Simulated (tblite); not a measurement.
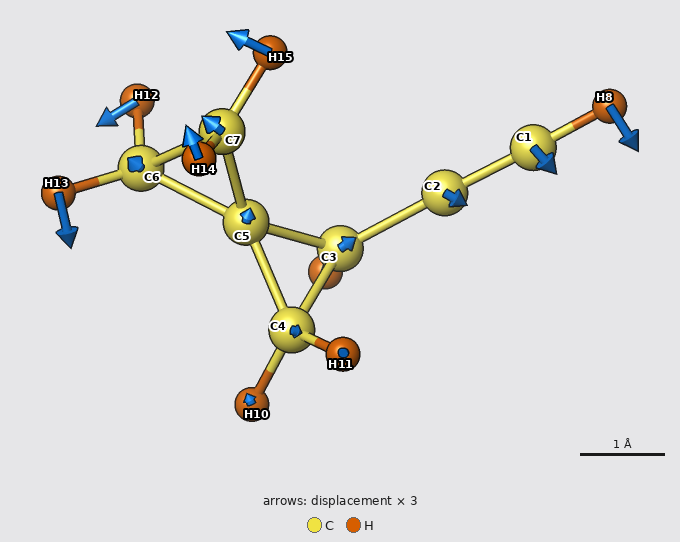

This is a relaxation of C7H8. The starting structure is drawn; blue arrows show the displacements, magnified 3 times. The two geometries are superimposed by the best rigid fit.

The picture is a ball-and-stick view, seen at a tilt.

Method: GFN2-xTB geometry optimisation, gas phase (tblite). 

### Which element moves most?

Hydrogen: up to 0.24 Å, against 0.15 Å for carbon.

### Describe the change and its energy.

The largest move after the best rigid fit is that of an H atom, 0.24 Å. Largest moves by element: H 0.24 Å, C 0.15 Å. Some distances before and after: C–C 1.403 → 1.475 Å, C–C 1.424 → 1.478 Å, C–H 1.132 → 1.080 Å, C–C 1.446 → 1.489 Å. Among the angles between lasting bonds that change: C–C–H 109.1° → 118.1°, C–C–H 127.5° → 118.5°, C–C–H 111.6° → 118.2°. Over 53 geometry steps the energy falls by 14.8 kcal/mol.

Time and hardware: the GFN2-xTB geometry optimisation behind this (15 atoms in its input) needed 0.25 s (wall time) on one thread of Arm Neoverse V1, with a peak memory of 0.18 GiB. The host was shared with other jobs, which can slow a run.
